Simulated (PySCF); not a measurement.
```xyz
12

C     0.7668    0.0548    0.0739
N    -0.6665   -0.2294   -0.1661
H     0.8478    0.8762    0.7937
H     1.2310    0.3509   -0.8726
H     1.2689   -0.8337    0.4697
H    -1.1382   -0.5181    0.6939
H    -1.1847    0.6680   -0.5616
H    -0.7882   -0.9906   -0.8379
N    -1.8674    2.0077   -1.1348
H    -1.8109    2.0749   -2.1508
H    -2.8594    2.0627   -0.9040
H    -1.4464    2.8626   -0.7716
```

Geometry: PBE0-D3(BJ)/def2-SVPD.

The calculation used wB97M-D3(BJ)/def2-TZVPD, SCF density, gas phase in PySCF 2.14.0.

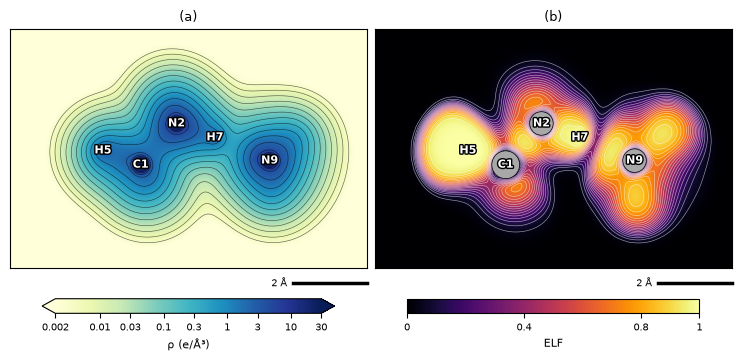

CH6N···NH3 (SMILES C[NH3+].N) (charge +1). (a) electron density; (b) electron localisation function on the plane of atoms N2, C1 and H5. Grey discs cover the atomic cores in the ELF map.

What does the map show?

Answer.
- The section cuts through C, N and H sites.
- N9···H7 (1.61 Å): the density falls to about 0.47 e/Å³ on the way; the ELF peaks at about 0.95 between the atoms; by its geometry a hydrogen bond between the two molecules, with no shared pair.
- C–N (1.48 Å): ρ is about 1.8 e/Å³ halfway; the ELF peaks at about 0.95 between the atoms, as expected for a covalent bond.
- C–H (1.09 Å): the density is about 2 e/Å³ at the midpoint; the ELF climbs to about 1 towards the hydrogen, as it does in any bond to H: an ordinary covalent bond to hydrogen.

Run time: the PySCF run behind this (12 atoms in its input) took 20 s of wall time on one thread of AMD EPYC 9R45, with a peak memory of 0.63 GiB. The host was shared with other jobs.
